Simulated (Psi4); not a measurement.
**Run report: GaH3S, field calculation (part 1 of 2)**

GaH3S, SMILES [SH][GaH2], computed with HF/CBS, RHF, in an applied electric field (Psi4 1.11).

The geometry comes from this level: PBE0-D4/def2-TZVP.

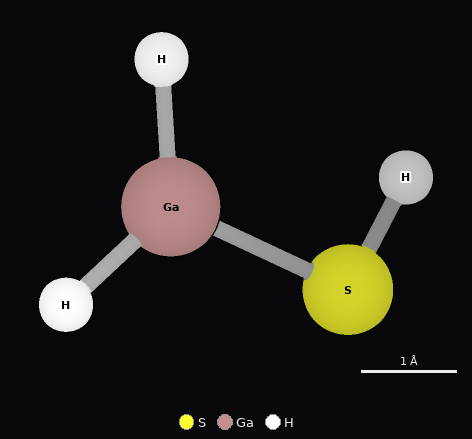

Figure 1. The structure (ball-and-stick view, seen at a tilt). Sticks mark near contacts. Bond lengths as drawn: Ga–H 1.56 Å, Ga–S 2.20 Å and H–S 1.34 Å.

## The input (run.py)
```python
import psi4

psi4.set_memory('1600 MB')
psi4.set_num_threads(1)
psi4.set_output_file('output.dat', False)

with open('gah3s.xyz') as f:
    atoms = ''.join(f.readlines()[2:])
m = psi4.geometry('0 1\n' + atoms + 'symmetry c1\nno_reorient\nno_com')

psi4.set_options({
    'scf_type': 'df',
    'perturb_h': True,
    'perturb_with': 'dipole',
    'perturb_dipole': [0.01, 0.0, 0.0],
})

e = psi4.energy("scf/cc-pv[tq]z")
print(f'scf/cc-pv[tq]z energy: {e:.10f} Eh')
```

## File gah3s.xyz
```
5
GaH3S
S      0.039000    -1.453300     0.684400
Ga    -0.329300     0.433200    -0.383400
H      1.263800    -1.108400     1.113300
H     -1.711200     0.532500    -1.097900
H      0.787500     1.522400    -0.357800
```

Command:
```bash
python run.py
```

## What the program printed
```
Psi4 1.11 release

  //>>>>>>>>>>>>>>>>>>>>>>>>>>>>>>>>>>>//
  //          CBS Computations         //
  //<<<<<<<<<<<<<<<<<<<<<<<<<<<<<<<<<<<//

    -----------------------------------------------------------------------
                               Psi4 1.11 release

    h
    h
    h

    -----------------------------------------------------------------------

    Memory:     1.5 GiB
    Threads:    1
                ecpint, einsums, f̶o̶r̶t̶e̶, gauxc, gcp, g̶d̶m̶a̶, geometric, g̶p̶u̶_̶d̶f̶c̶c̶,
                i̶n̶t̶e̶g̶r̶a̶t̶o̶r̶x̶x̶, i̶p̶i̶, libefp, m̶d̶i̶, m̶p̶2̶d̶, m̶r̶c̶c̶, ooo,
                o̶p̶e̶n̶f̶e̶r̶m̶i̶o̶n̶p̶s̶i̶4̶, pcmsolver, p̶s̶i̶4̶f̶o̶c̶k̶c̶i̶, p̶s̶i̶x̶a̶s̶,
                p̶y̶e̶i̶n̶s̶u̶m̶s̶, r̶e̶s̶p̶, s̶i̶m̶i̶n̶t̶, s̶n̶s̶m̶p̶2̶,
                v̶2̶r̶d̶m̶_̶c̶a̶s̶s̶c̶f̶

   => Loading Basis Set <=

    Name: CC-PVQZ
    Role: ORBITAL
    Keyword: BASIS

         ---------------------------------------------------------
                                   SCF
                              RHF Reference
                        1 Threads,   1525 MiB Core
         ---------------------------------------------------------

  ==> Geometry <==

    Molecular point group: c1
    Full point group: C1

    Geometry (in Bohr), charge = 0, multiplicity = 1:

       Center              X                  Y                   Z               Mass
    ------------   -----------------  -----------------  -----------------  -----------------
         S            0.073699318893    -2.746338978128     1.293328560263    31.972071174400
         GA          -0.622286813113     0.818629357548    -0.724520996501    68.925573500000
         H            2.388235877354    -2.094572437457     2.103832095472     1.007825032230
         H           -3.233699345883     1.006279161806    -2.074730313140     1.007825032230
         H            1.488159323798     2.876919053397    -0.676144007689     1.007825032230

  Running in c1 symmetry.

  Rotational constants: A =      1.40126  B =      0.14956  C =      0.13517 [cm^-1]
  Rotational constants: A =  42008.64345  B =   4483.71707  C =   4052.17618 [MHz]
  Nuclear repulsion =  158.431767561922243

  Charge       = 0
  Multiplicity = 1
  Electrons    = 50
  Nalpha       = 25
  Nbeta        = 25

  ==> Algorithm <==

  SCF Algorithm Type is DF.
  DIIS enabled.
  MOM disabled.
  Fractional occupation disabled.
  Guess Type is SAD.
  Energy threshold   = 1.00e-06
  Density threshold  = 1.00e-06
  Integral threshold = 1.00e-12

  ==> Primary Basis <==

  Basis Set: CC-PVQZ
    Blend: CC-PVQZ
    Number of shells: 67
    Number of basis functions: 217
    Number of Cartesian functions: 263
    Spherical Harmonics?: true
    Max angular momentum: 4

   => Loading Basis Set <=

    Name: (CC-PVQZ AUX)
    Role: JKFIT
    Keyword: DF_BASIS_SCF

  ==> Integral Setup <==

  DFHelper Memory: AOs need 0.191 GiB; user supplied 1.118 GiB.
  SCF_SUBTYPE=INCORE selected. In-core MEM_DF algorithm will be used.
  Using in-core AOs.

  ==> MemDFJK: Density-Fitted J/K Matrices <==

    J tasked:                   Yes
    K tasked:                   Yes
    wK tasked:                   No
    Memory [MiB]:              1144
    Algorithm:                 Core
    Schwarz Cutoff:           1E-12
    Mask sparsity (%):       2.5654
    Fitting Condition:        1E-10

   => Auxiliary Basis Set <=

  Basis Set: (CC-PVQZ AUX)
    Blend: CC-PVQZ-JKFIT
    Number of shells: 131
    Number of basis functions: 519
    Number of Cartesian functions: 679
    Spherical Harmonics?: true
    Max angular momentum: 5

  Perturbing V by 0.010000 mu(x).
  Minimum eigenvalue in the overlap matrix is 1.0736664142E-04.
  Reciprocal condition number of the overlap matrix is 1.7159985049E-05.
    Using symmetric orthogonalization.

  ==> Pre-Iterations <==

  SCF Guess: Superposition of Atomic Densities via on-the-fly atomic UHF (no occupation information).

   -------------------------
    Irrep   Nso     Nmo
   -------------------------
     A        217     217
   -------------------------
    Total     217     217
   -------------------------

  ==> Iterations <==

                           Total Energy        Delta E     RMS |[F,P]|

   @DF-RHF iter SAD: -2318.27903600899526   -2.31828e+03   0.00000e+00
   @DF-RHF iter   1: -2320.92234705270266   -2.64331e+00   1.19558e-02 ADIIS/DIIS
   @DF-RHF iter   2: -2320.25528991297188    6.67057e-01   1.68189e-02 ADIIS/DIIS
   @DF-RHF iter   3: -2322.60285063878382   -2.34756e+00   5.62483e-04 ADIIS/DIIS
   @DF-RHF iter   4: -2322.61464978749655   -1.17991e-02   1.71908e-04 ADIIS/DIIS
   @DF-RHF iter   5: -2322.61571903809818   -1.06925e-03   5.31948e-05 DIIS
   @DF-RHF iter   6: -2322.61586846554565   -1.49427e-04   1.17669e-05 DIIS
   @DF-RHF iter   7: -2322.61588264624334   -1.41807e-05   4.45033e-06 DIIS
   @DF-RHF iter   8: -2322.61588469774051   -2.05150e-06   1.32441e-06 DIIS
   @DF-RHF iter   9: -2322.61588486433493   -1.66594e-07   3.53664e-07 DIIS
  Energy and wave function converged.

  ==> Post-Iterations <==

    Orbital Energies [Eh]
    ---------------------

    Doubly Occupied:

       1A   -378.823694     2A    -91.946832     3A    -48.175791
       4A    -42.504842     5A    -42.501886     6A    -42.501112
       7A     -8.950715     8A     -6.632074     9A     -6.631146
      10A     -6.630514    11A     -6.404862    12A     -4.500868
      13A     -4.495315    14A     -4.493637    15A     -1.214874
      16A     -1.211584    17A     -1.208000    18A     -1.206039
      19A     -1.204412    20A     -0.949986    21A     -0.597465
      22A     -0.535224    23A     -0.434607    24A     -0.416831
      25A     -0.383163

    Virtual:

      26A      0.038755    27A      0.075122    28A      0.092634
      29A      0.126106    30A      0.134418    31A      0.157763
      32A      0.171342    33A      0.207505    34A      0.208085
      35A      0.209289    36A      0.221032    37A      0.261456
      38A      0.271544    39A      0.315457    40A      0.345298
      41A      0.359798    42A      0.392890    43A      0.413578
      44A      0.420328    45A      0.431764    46A      0.455706
      47A      0.512184    48A      0.548759    49A      0.562698
      50A      0.615646    51A      0.627821    52A      0.633165
      53A      0.641609    54A      0.662296    55A      0.690135
      56A      0.697342    57A      0.725413    58A      0.735533
      59A      0.747251    60A      0.749682    61A      0.761400
      62A      0.818405    63A      0.834605    64A      0.856929
      65A      0.932966    66A      0.938697    67A      0.984836
      68A      1.018407    69A      1.021971    70A      1.047549
      71A      1.049969    72A      1.087278    73A      1.146592
      74A      1.217818    75A      1.262278    76A      1.275339
      77A      1.277737    78A      1.312592    79A      1.345886
      80A      1.361385    81A      1.393967    82A      1.457873
      83A      1.482783    84A      1.513549    85A      1.533285
      86A      1.569713    87A      1.583425    88A      1.653773
      89A      1.735507    90A      1.747608    91A      1.805048
      92A      1.846698    93A      1.861353    94A      1.871478
      95A      1.873539    96A      1.994721    97A      2.003441
      98A      2.018658    99A      2.020088   100A      2.032087
     101A      2.037497   102A      2.054158   103A      2.061552
     104A      2.065726   105A      2.101258   106A      2.149410
     107A      2.163198   108A      2.174029   109A      2.183027
     110A      2.251372   111A      2.286724   112A      2.322242
     113A      2.324576   114A      2.395319   115A      2.406971
     116A      2.436029   117A      2.482106   118A      2.507137
     119A      2.519557   120A      2.548131   121A      2.661954
     122A      2.685540   123A      2.724606   124A      2.773834
     125A      2.781137   126A      2.812854   127A      2.865382
     128A      2.902302   129A      2.905574   130A      2.975229
     131A      3.019423   132A      3.056521   133A      3.188422
     134A      3.234695   135A      3.276970   136A      3.350334
     137A      3.389783   138A      3.400919   139A      3.436343
     140A      3.443365   141A      3.446261   142A      3.468693
     143A      3.480515   144A      3.532788   145A      3.536397
     146A      3.589980   147A      3.601136   148A      3.653335
     149A      3.707429   150A      3.717578   151A      3.732155
     152A      3.795175   153A      3.801381   154A      3.858213
     155A      3.890385   156A      3.988910   157A      4.058417
     158A      4.201984   159A      4.267711   160A      4.383526
     161A      4.475867   162A      4.592927   163A      5.708514
     164A      5.826510   165A      5.889820   166A      6.111931
     167A      6.120103   168A      6.127446   169A      6.127628
     170A      6.163005   171A      6.180880   172A      6.239691
     173A      6.244918   174A      6.369073   175A      6.443469
     176A      6.510564   177A      6.524024   178A      6.577466
     179A      6.605128   180A      6.609503   181A      6.649159
     182A      6.682517   183A      6.807940   184A      6.973882
     185A      7.052694   186A      7.096396   187A      7.226392
     188A      7.353141   189A      7.490442   190A      7.836588
     191A      7.912088   192A      8.042035   193A      8.101439
     194A      8.142068   195A      8.206603   196A      8.309352
     197A      8.314814   198A      8.353656   199A      8.361115
     200A      8.410323   201A      8.434896   202A      8.439672
     203A      8.478514   204A      8.600999   205A      8.848769
     206A      8.874368   207A      8.886553   208A      8.891262
     209A      8.966080   210A      9.017945   211A      9.165741
     212A      9.183089   213A      9.403171   214A      9.409231
     215A      9.939642   216A     10.709279   217A     19.374467

    Final Occupation by Irrep:
              A
    DOCC [    25 ]
    NA   [    25 ]
    NB   [    25 ]

  @DF-RHF Final Energy: -2322.61588486433493

   => Energetics <=

    Nuclear Repulsion Energy =            158.4317675619222427
    One-Electron Energy =               -3552.9846360530837046
    Two-Electron Energy =                1071.9369836268269864
    Total Energy =                      -2322.6158848643344754

Computation Completed

Properties will be evaluated at   0.000000,   0.000000,   0.000000 [a0]

Properties computed using the SCF density matrix

 Multipole Moments:

 ------------------------------------------------------------------------------------
     Multipole            Electronic (a.u.)      Nuclear  (a.u.)        Total (a.u.)
 ------------------------------------------------------------------------------------
```

The Psi4 run behind this (5 atoms in its input) needed 12 s of wall time on one thread of Intel Xeon Platinum 8581C (Emerald Rapids). The host was shared with other jobs.
